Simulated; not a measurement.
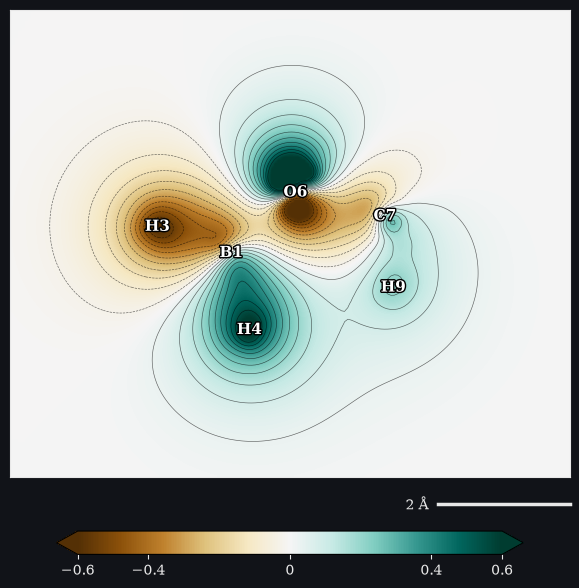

CH₅BO···H₂S. The HOMO−1 on the plane of atoms O6, C7 and H9 (values in Å⁻³ᐟ²; the overall sign is arbitrary).

The product side of a reaction path; geometry: PBE0-D4/def2-TZVP.

Computed with RKS PBE0-D4/def2-TZVPP.

The calculation's input:

```
crystal:
  periodic: [false, false, false]
  atoms:
    - {symbol: B, position_ang: [-0.278653, -0.875121, -0.932544]}
    - {symbol: S, position_ang: [2.538802, -0.448773, 0.030092]}
    - {symbol: H, position_ang: [0.192729, -1.047226, -2.019391]}
    - {symbol: H, position_ang: [-0.421520, -1.768233, -0.140148]}
    - {symbol: H, position_ang: [2.241680, 0.187567, 1.173544]}
    - {symbol: O, position_ang: [-0.773547, 0.350869, -0.672559]}
    - {symbol: C, position_ang: [-1.362833, 0.660584, 0.569975]}
    - {symbol: H, position_ang: [2.420670, 0.676056, -0.691766]}
    - {symbol: H, position_ang: [-1.463737, -0.230515, 1.196874]}
    - {symbol: H, position_ang: [-0.744806, 1.398231, 1.089188]}
    - {symbol: H, position_ang: [-2.348883, 1.096461, 0.396735]}
basis:
  gaussian: {orbitals: def2-TZVPP}
hamiltonian: {xc: pbe0, dispersion: d4}
output: {orbitals: {seedname: orbitals}}
```

Run with:

```sh
dft run in.yaml --threads 4 --pin off --events-out ev --progress --plain --max-ram 9574MiB
```

Describe this orbital and give its energy.

Answer. It lies mainly on O6 (about 30 %), B1 (about 25 %), H4 (about 20 %) and H3 (about 15 %). Its energy is −8.37 eV.

Run time: a run of the PBE0-D4/def2-TZVPP calculation behind this (11 atoms in its input) needed 3.4 s of wall time on 4 threads of Arm Neoverse N1. The host was shared, so the time is rough. The program was a development build.
